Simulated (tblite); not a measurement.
C$_{4}$H$_{9}$O$_{2}$: frequency calculation

- system: C$_{4}$H$_{9}$O$_{2}$, multiplicity 2, SMILES CO[CH]COC
- method: GFN2-xTB harmonic vibrations, gas phase (tblite 0.8.0)

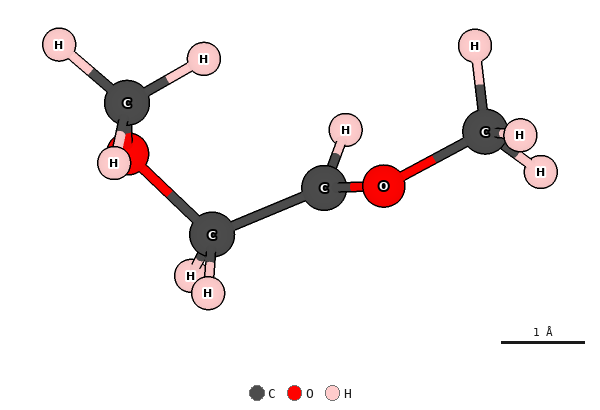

**Figure 1.** The input geometry (ball-and-stick view, seen at a tilt). Bond lengths as drawn: C–C 1.48 Å, C–H 1.08 to 1.10 Å and C–O 1.37 to 1.43 Å.

**Input file**
```
{"job": {"kind": "ir", "xc": "GFN2-xTB", "basis": "xTB"}, "charge": 0, "multiplicity": 2}
C      2.258498     0.821851     0.025849
O      1.166238     0.069154     0.481475
C      0.576963    -0.751728    -0.442614
C     -0.661223    -1.447959    -0.026548
O     -1.863091    -0.790492    -0.440390
C     -2.110029     0.412904     0.239295
H      3.081270     0.171080    -0.291080
H      2.584355     1.437410     0.863026
H      1.975506     1.465718    -0.815087
H      0.780964    -0.567314    -1.486222
H     -0.725055    -2.429995    -0.504092
H     -0.661116    -1.561938     1.065814
H     -2.209584     0.243379     1.318875
H     -3.046475     0.802797    -0.156069
H     -1.312822     1.146277     0.074827
```

The first line tells a small driver script what to run in tblite; the rest is the geometry in Å.

Launched with:
```bash
OMP_NUM_THREADS=1 python <driver script> task.json out
```

**Output**
```
mode    cm-1     km/mol
  1      56.0      0.47
  2      70.0      5.61
  3     102.0      3.28
  4     158.1      6.12
  5     188.6      2.81
  6     265.9      3.31
  7     322.5     24.53
  8     392.5      7.76
  9     470.3      7.55
 10     558.8     13.21
 11     873.9     12.33
 12     911.9     64.59
 13    1039.8     30.46
 14    1064.8     64.27
 15    1086.3     42.34
 16    1118.6      2.04
 17    1129.2      0.67
 18    1137.0      2.29
 19    1161.9      7.28
 20    1242.3     23.08
 21    1245.7     14.17
 22    1295.7     41.59
 23    1354.0     42.67
 24    1404.0      0.20
 25    1406.8      2.20
 26    1424.9      2.97
 27    1461.0      6.67
 28    1468.4      3.58
 29    1474.8      6.56
 30    1491.2      3.15
 31    2893.5     41.76
 32    2899.5     56.33
 33    2911.1     39.39
 34    2928.6     34.35
 35    2932.0     41.68
 36    2945.7     33.12
 37    3020.6     22.67
 38    3024.6     11.63
 39    3069.7     49.40
ZPE 323.006  H(298)-E 347.456  G(298)-E 236.755 kJ/mol  S 371.29 J/(mol K)
```

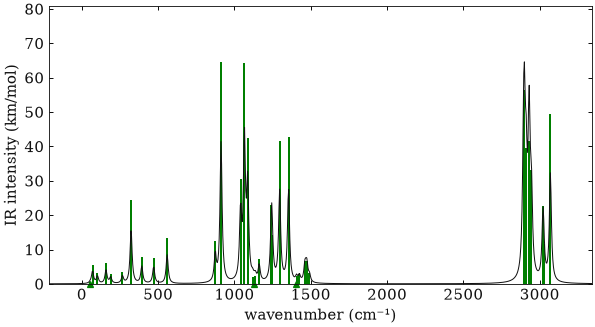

**Figure 2.** Harmonic infrared spectrum, unscaled: sticks (degenerate modes added up, dark ones marked on the axis) with a Lorentzian envelope of 16 cm⁻¹ full width, scaled to the tallest stick. 39 modes from 56 to 3070 cm⁻¹, none imaginary. The strongest line is at 912 cm⁻¹ (65 km/mol).

**Summary**

| quantity | value |
| --- | --- |
| outcome | converged |
| total energy | −576.6530 eV |
| zero-point energy | 77.2000 kcal/mol |
| hardware | 1 CPU thread, shared host |
| wall time | 0.58 s |
| peak memory | 0.37 GiB |

Hardware used: one thread of Arm Neoverse N1. The machine was shared with other jobs.
